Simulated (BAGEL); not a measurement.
**C2H6ClSi− (SMILES C[Si-](C)Cl) at HF/3-21G (density fitting with qzvpp-jkfit)**

Aim: the energy change on altering one bond length of C2H6ClSi− at HF/3-21G (density fitting with qzvpp-jkfit), from 2 runs. 

The calculation is run with BAGEL 1.2.2.

6 further runs of the same task are left out: 4 that didn't finish, 2 set aside as unsound or not needed.

### 1 The structure to begin with

C2H6ClSi−: 10 atoms, total charge -1, spin state singlet. SMILES: `C[Si-](C)Cl`. The coordinates come from a GFN2-xTB relaxation.

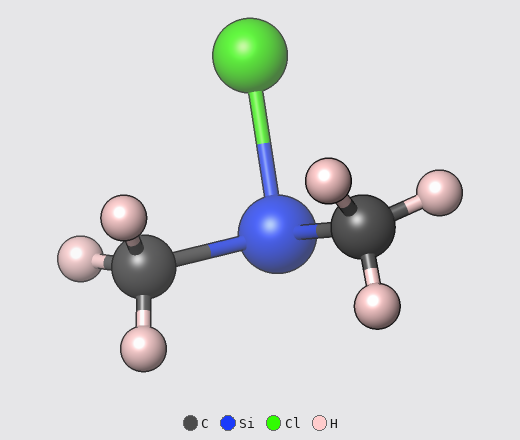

Viewed from a chosen angle; carbon dark grey, silicon blue, chlorine green, hydrogen pink.

### 2 The energy at HF/3-21G (density fitting with qzvpp-jkfit)

job.json

```json
{ "bagel" : [

{
  "title" : "molecule",
  "basis" : "3-21g",
  "df_basis" : "qzvpp-jkfit",
  "angstrom" : "true",
  "geometry" : [
    { "atom" : "C", "xyz" : [      -0.216920,       1.322580,      -0.667060 ] },
    { "atom" : "Si", "xyz" : [      -1.064150,      -0.330910,      -0.145690 ] },
    { "atom" : "C", "xyz" : [       0.268570,      -1.006470,       1.074620 ] },
    { "atom" : "Cl", "xyz" : [      -0.410490,      -1.573230,      -1.987270 ] },
    { "atom" : "H", "xyz" : [      -0.728910,       1.767590,      -1.521530 ] },
    { "atom" : "H", "xyz" : [      -0.281060,       2.043460,       0.154040 ] },
    { "atom" : "H", "xyz" : [       0.838270,       1.218820,      -0.936650 ] },
    { "atom" : "H", "xyz" : [       0.231840,      -0.440230,       2.010450 ] },
    { "atom" : "H", "xyz" : [       1.292300,      -0.952350,       0.693280 ] },
    { "atom" : "H", "xyz" : [       0.070540,      -2.049240,       1.325810 ] }
  ]
},

{ "title" : "hf", "charge" : -1 },

{ "title" : "print", "file" : "orbitals.molden", "orbitals" : "true" }

]}
```

On the command line:

```console
$ BAGEL_NUM_THREADS=1 BAGEL job.json > job.out
```

Output:

```text
* using 1 threads per process

  ===============================================================
  ===============================================================

  *** Geometry ***

  { "atom" : "C", "xyz" : [     -0.409919,      2.499314,     -1.260561 ] },
  { "atom" : "Si", "xyz" : [     -2.010952,     -0.625329,     -0.275314 ] },
  { "atom" : "C", "xyz" : [      0.507524,     -1.901953,      2.030737 ] },
  { "atom" : "Cl", "xyz" : [     -0.775714,     -2.972974,     -3.755396 ] },
  { "atom" : "H", "xyz" : [     -1.377440,      3.340261,     -2.875275 ] },
  { "atom" : "H", "xyz" : [     -0.531126,      3.861580,      0.291093 ] },
  { "atom" : "H", "xyz" : [      1.584101,      2.303236,     -1.770012 ] },
  { "atom" : "H", "xyz" : [      0.438114,     -0.831914,      3.799200 ] },
  { "atom" : "H", "xyz" : [      2.442093,     -1.799681,      1.310109 ] },
  { "atom" : "H", "xyz" : [      0.133301,     -3.872502,      2.505418 ] },

  Number of auxiliary basis functions:      514

  Since a DF basis is specified, we compute 2- and 3-index integrals:
    o Being stored without compression. Storage requirement is 0.013 GB

  Number of basis functions:       56
  Number of electrons      :       49

    * METHOD: MOLECULE                             0.17

  *** RHF ***

  === Nuclear Repulsion ===
   199.6135865206

      * DIIS with orbital gradients will be used.

  === RHF iteration (3-21g) ===
      0       -823.45693183          0.01837336           0.04
      1       -823.55266850          0.00639169           0.04
      2       -823.56615970          0.00112658           0.04
      3       -823.56700166          0.00018150           0.04
      4       -823.56704994          0.00007239           0.04
      5       -823.56706051          0.00001994           0.04
      6       -823.56706109          0.00000522           0.04
      7       -823.56706114          0.00000147           0.04
      8       -823.56706114          0.00000035           0.04
      9       -823.56706114          0.00000011           0.04
     10       -823.56706114          0.00000003           0.04
     11       -823.56706114          0.00000001           0.04
     12       -823.56706114          0.00000000           0.04
    * SCF iteration converged.

    * Permanent dipole moment:
           (   -0.799841,    -0.688441,    -0.698030) a.u.

    * METHOD: HF                                   0.61

    * METHOD: PRINT                                0.01

  ===============================================================
```

It took 0.95 s on 1 thread of Arm Neoverse V2, shared host; peak memory 0.093 GiB.

### 3 The distorted shape

hf.json

```json
{ "bagel" : [

{
  "title" : "molecule",
  "basis" : "3-21g",
  "df_basis" : "qzvpp-jkfit",
  "angstrom" : "true",
  "geometry" : [
    { "atom" : "C", "xyz" : [      -0.187222,       1.478963,      -0.704731 ] },
    { "atom" : "Si", "xyz" : [      -1.034452,      -0.174527,      -0.183361 ] },
    { "atom" : "C", "xyz" : [       0.298268,      -0.850087,       1.036949 ] },
    { "atom" : "Cl", "xyz" : [      -0.380792,      -1.416847,      -2.024941 ] },
    { "atom" : "H", "xyz" : [      -0.699212,       1.923973,      -1.559201 ] },
    { "atom" : "H", "xyz" : [      -0.251362,       2.199843,       0.116369 ] },
    { "atom" : "H", "xyz" : [       0.867968,       1.375203,      -0.974321 ] },
    { "atom" : "H", "xyz" : [       0.261538,      -0.283847,       1.972779 ] },
    { "atom" : "H", "xyz" : [       1.321998,      -0.795967,       0.655609 ] },
    { "atom" : "H", "xyz" : [       0.070540,      -2.049240,       1.325810 ] }
  ]
},

{
  "title" : "hf",
  "charge" : -1
},

{
  "title" : "print",
  "file" : "orbitals.molden",
  "orbitals" : "true"
}

]}
```

On the command line:

```console
$ BAGEL_NUM_THREADS=1 BAGEL hf.json > hf.out
```

Output:

```text
* using 1 threads per process

  ===============================================================
  ===============================================================

  *** Geometry ***

  { "atom" : "C", "xyz" : [     -0.353798,      2.794835,     -1.331749 ] },
  { "atom" : "Si", "xyz" : [     -1.954831,     -0.329808,     -0.346502 ] },
  { "atom" : "C", "xyz" : [      0.563645,     -1.606432,      1.959550 ] },
  { "atom" : "Cl", "xyz" : [     -0.719593,     -2.677453,     -3.826584 ] },
  { "atom" : "H", "xyz" : [     -1.321319,      3.635782,     -2.946463 ] },
  { "atom" : "H", "xyz" : [     -0.475005,      4.157101,      0.219906 ] },
  { "atom" : "H", "xyz" : [      1.640222,      2.598757,     -1.841200 ] },
  { "atom" : "H", "xyz" : [      0.494235,     -0.536393,      3.728012 ] },
  { "atom" : "H", "xyz" : [      2.498214,     -1.504160,      1.238921 ] },
  { "atom" : "H", "xyz" : [      0.133301,     -3.872502,      2.505418 ] },

  Number of auxiliary basis functions:      514

  Since a DF basis is specified, we compute 2- and 3-index integrals:
    o Being stored without compression. Storage requirement is 0.013 GB

  Number of basis functions:       56
  Number of electrons      :       49

    * METHOD: MOLECULE                             0.17

  *** RHF ***

  === Nuclear Repulsion ===
   198.9742754999

      * DIIS with orbital gradients will be used.

  === RHF iteration (3-21g) ===
      0       -823.44665275          0.01801479           0.04
      1       -823.53964735          0.00633377           0.04
      2       -823.55299896          0.00117599           0.04
      3       -823.55385551          0.00019036           0.04
      4       -823.55390404          0.00007445           0.04
      5       -823.55391504          0.00002087           0.04
      6       -823.55391567          0.00000586           0.04
      7       -823.55391572          0.00000220           0.04
      8       -823.55391573          0.00000061           0.04
      9       -823.55391573          0.00000018           0.04
     10       -823.55391573          0.00000005           0.04
     11       -823.55391573          0.00000002           0.04
     12       -823.55391573          0.00000001           0.04
    * SCF iteration converged.

    * Permanent dipole moment:
           (   -0.807763,    -0.761806,    -0.665985) a.u.

    * METHOD: HF                                   0.66

    * METHOD: PRINT                                0.01

  ===============================================================
```

Wall time 1 s (1 thread of Arm Neoverse V2, shared host); peak memory 0.093 GiB.

### 4 Summary of results

At HF/3-21G (density fitting with qzvpp-jkfit):

| quantity | value |
| --- | --- |
| first shape: total energy | -823.56706 Eh |
| first shape: HOMO energy | -2.20 eV |
| first shape: LUMO energy | 9.04 eV |
| first shape: HOMO–LUMO gap (to an unbound level, set by the basis) | 11.24 eV |
| distorted shape: total energy | -823.55392 Eh |
| distorted shape: HOMO energy | -2.23 eV |
| distorted shape: LUMO energy | 8.99 eV |
| distorted shape: HOMO–LUMO gap (to an unbound level, set by the basis) | 11.21 eV |
| energy change with the C3–H10 bond stretched from 1.091 to 1.254 Å | 0.358 eV |

What this shows: With the C3–H10 bond stretched from 1.091 to 1.254 Å the energy rises by 0.36 eV (34.5 kJ/mol). The first shape isn't relaxed at this level, so the change isn't measured from a minimum.
